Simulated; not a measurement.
The Lr⁺ ion in the configuration [Rn] 5f14 7s2. It is put inside a hard spherical wall of varying radius. The calculation used the in-house radial solver at this level: scalar-relativistic Kohn-Sham, r2SCAN, spin-unpolarised, spherical densities, finite nucleus. Wanted, and plotted below: the pressure on the wall (left axis) and the energy above the free species (right axis).

The pressure grows from 0.0031 GPa at 10 bohr through 15 GPa at 5 bohr to 240000 GPa at 1.5 bohr, and the energy above the free species from 0.00227 eV through 3.29 eV to 2053 eV. The pressure is −dE/dV with V = 4πR³/3.

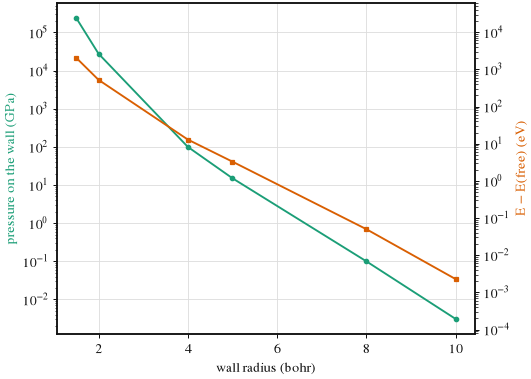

Run times: 8 timed runs behind this needed 0.19 to 0.25 s of wall time each (median 0.23 s), on one thread (processor not recorded).
